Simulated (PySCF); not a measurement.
Run report: C2H5NOSSi, NMR shielding calculation

C2H5NOSSi, computed with GIAO PBE0/pcSseg-1 NMR shielding, non-relativistic, gas phase (PySCF 2.14.0).

Some settings of this run were made unusual or wrong on purpose. The geometry comes from this level: GFN2-xTB, altered. Figures and captions count atoms from 1; the log counts them from 0 in places.

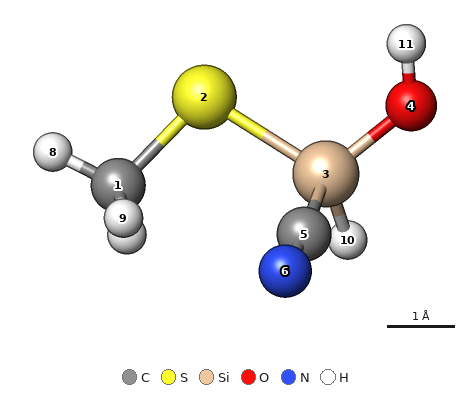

Figure 1. The structure (ball-and-stick view, seen at a tilt; atoms are numbered from 1 in the order of the input).

**Input**
```
{"job": {"kind": "nmr", "xc": "PBE0", "basis": "pcSseg-1", "pop": true, "scf": {"max_cycle": 55}}, "charge": 0, "multiplicity": 1}
C      1.953848    -0.383851    -0.116995
S      0.551803    -1.039921     0.938144
Si    -1.201234    -0.231360    -0.141491
O     -2.576682    -0.542732     0.732400
C     -0.856147     1.659484    -0.309100
N     -0.559702     2.796441    -0.413519
H      1.910950    -0.852645    -1.131078
H      2.903891    -0.671836     0.396147
H      1.880462     0.729201    -0.193883
H     -1.412969    -0.820327    -1.497864
H     -2.588631    -0.639703     1.710496
```

The first line tells a small driver script what to run in PySCF; the rest is the geometry in Å.

Hardware: 1 CPU thread, shared host.

Launch command:
```bash
OMP_NUM_THREADS=1 python <driver script> task.json out
```

**What the program printed**
```
final grid: 95152 points
cycle   1  E = -896.2639053060  dE =  3.314e-01  |g| = 7.705e-01  |ddm| = 3.054e+00
cycle   2  E = -895.9700305983  dE =  2.939e-01  |g| = 1.424e+00  |ddm| = 1.577e+00
cycle   3  E = -896.3713613138  dE = -4.013e-01  |g| = 2.400e-01  |ddm| = 1.102e+00
cycle   4  E = -896.3816480735  dE = -1.029e-02  |g| = 1.052e-01  |ddm| = 1.805e-01
cycle   5  E = -896.3839003864  dE = -2.252e-03  |g| = 2.221e-02  |ddm| = 7.419e-02
cycle   6  E = -896.3840123818  dE = -1.120e-04  |g| = 4.593e-03  |ddm| = 2.707e-02
cycle   7  E = -896.3840176009  dE = -5.219e-06  |g| = 1.311e-03  |ddm| = 7.071e-03
cycle   8  E = -896.3840180904  dE = -4.895e-07  |g| = 2.593e-04  |ddm| = 1.727e-03
cycle   9  E = -896.3840181059  dE = -1.546e-08  |g| = 1.039e-04  |ddm| = 3.088e-04
cycle  10  E = -896.3840181085  dE = -2.573e-09  |g| = 3.207e-05  |ddm| = 1.057e-04
cycle  11  E = -896.3840181087  dE = -2.528e-10  |g| = 6.664e-06  |ddm| = 3.267e-05
converged SCF energy = -896.3840181087

GIAO shielding tensors (ppm)
atom      isotropic    diamagn.    paramagn.     s11        s22        s33       span
  0 C      164.311     251.999     -87.688    151.207    157.176    184.548     33.341
  1 S      620.286    1059.003    -438.717    510.047    575.897    774.914    264.866
  2 Si     376.317     876.709    -500.392    316.888    379.831    432.230    115.342
  3 O      287.732     385.432     -97.700    274.823    285.455    302.918     28.095
  4 C       54.543     264.967    -210.424    -63.772    -60.045    287.446    351.218
  5 N     -105.384     336.060    -441.444   -309.392   -292.910    286.150    595.542
  6 H       28.601      29.860      -1.259     23.294     26.314     36.194     12.900
  7 H       28.507      28.518      -0.010     23.411     25.619     36.492     13.080
  8 H       28.317      31.250      -2.933     22.850     27.400     34.700     11.850
  9 H       25.705      27.293      -1.587     22.711     23.351     31.053      8.342
 10 H       28.349      28.873      -0.524     20.785     24.078     40.184     19.399
```

**What the run reported**

| quantity | value |
| --- | --- |
| outcome | converged |
| total energy | −896.384018 hartree |
| HOMO | −7.49 eV |
| LUMO | −1.35 eV |
| dipole moment | 2.70 D |
| isotropic shielding, C | 54.5 to 164.3 ppm |
| isotropic shielding, S | 620.3 ppm |
| isotropic shielding, Si | 376.3 ppm |
| isotropic shielding, O | 287.7 ppm |
| isotropic shielding, N | −105.4 ppm |
| wall time | 34 s |
| peak memory | 0.74 GiB |

Some settings of this run were drawn to be unusual or wrong. It converged; results that depend on the unusual settings are not reference values.

Hardware: one thread of Intel Xeon Platinum 8259CL. The machine was shared with other jobs.
